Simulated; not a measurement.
CH$_{4}$F$_{2}$O$_{3}$W

The calculation's input:

```
crystal:
  periodic: [false, false, false]
  atoms:
    - symbol: C
      position_ang: [0.354682, -1.340345, -0.674408]
    - symbol: F
      position_ang: [-1.928836, 0.456992, 1.757535]
    - symbol: F
      position_ang: [-2.861055, 2.037019, 0.007209]
    - symbol: O
      position_ang: [0.020589, -0.187386, 0.033448]
    - symbol: O
      position_ang: [-0.205155, 2.504274, 0.608916]
    - symbol: O
      position_ang: [-1.321574, 1.067951, -1.694069]
    - symbol: W
      position_ang: [-1.186944, 1.196042, 0.203091]
    - symbol: H
      position_ang: [1.444542, -1.487170, -0.640999]
    - symbol: H
      position_ang: [0.029728, -1.225396, -1.722829]
    - symbol: H
      position_ang: [-0.143053, -2.218638, -0.232557]
    - symbol: H
      position_ang: [-2.012748, 1.575307, -2.137715]
basis:
  gaussian: {orbitals: def2-SVPD}
hamiltonian: {xc: {name: PBE0}}
output: {forces: true, orbitals: {seedname: orbitals}}
```

Launched as:

```sh
dft run input.yaml --threads 2 --pin off --max-ram 6090MiB --events-out events.jsonl --progress --plain --runs-dir runs
```

Geometry: PBE0-D4/def2-SVP; core potentials replace the inner electrons of W.

The calculation used isolated molecule in a Gaussian basis; Kohn-Sham density functional theory, functional PBE0.

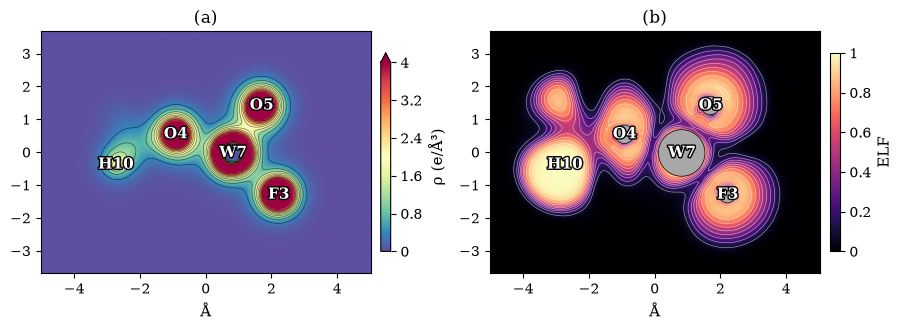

Figure 1. (a) electron density; (b) electron localisation function on the plane of atoms F3, W7 and O5. Grey discs cover the atomic cores in the ELF map.

What does the map show?

Atoms in the plane: F, O, W and H.
W–O (1.69 Å): the density is about 2 e/Å³ at the midpoint; the ELF peaks at about 0.80 in the valence shell of O, 0.5 Å from its nucleus, and drops to about 0.40 between the two atoms.
W–F (1.88 Å): ρ is about 1 e/Å³ halfway; the ELF peaks at about 0.85 in the valence shell of F, 0.5 Å from its nucleus, and drops to about 0.25 between the two atoms.
W–O (1.84 Å): ρ is about 1.2 e/Å³ halfway; the ELF peaks at about 0.80 in the valence shell of O, 0.5 Å from its nucleus, and drops to about 0.25 between the two atoms.

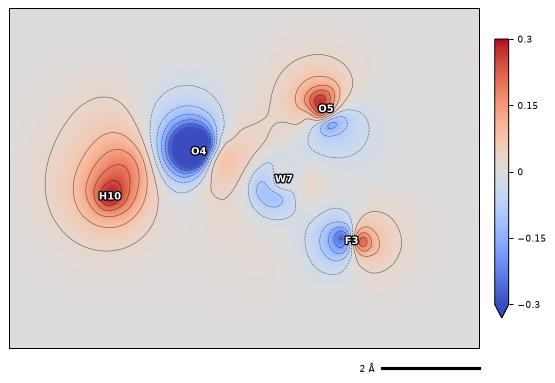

Figure 2. The HOMO−1 on the plane of atoms F3, W7 and O5 (values in Å⁻³ᐟ²; the overall sign is arbitrary).

Where does this orbital lie, and at what energy?

It lies mainly on O4 (about 30 %), O6 (about 25 %), O5 (about 10 %), C1 (about 10 %), W7 (about 10 %) and H9 (about 5 %). Its energy is −9.78 eV.

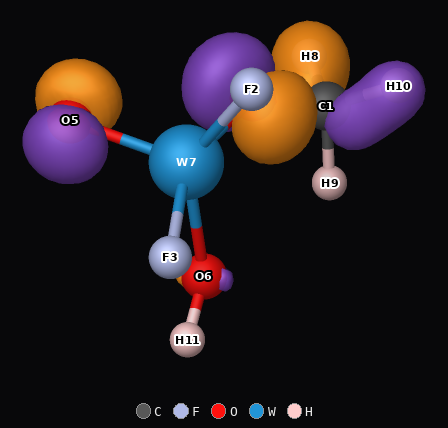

Figure 3. One frontier orbital at ±0.2 Å⁻³ᐟ² (orange and purple are the two phases), seen at an oblique angle.

Which orbital is it: HOMO or LUMO?

The HOMO, at −9.46 eV. By Hirshfeld shares it lies mainly on O4 (about 40 %), O5 (about 25 %), C1 (about 10 %) and H8 (about 10 %).

The run behind this (11 atoms in its input) took 18 s (wall time) on 2 threads of Arm Neoverse N1. The host was shared with other jobs. The program was a development build.
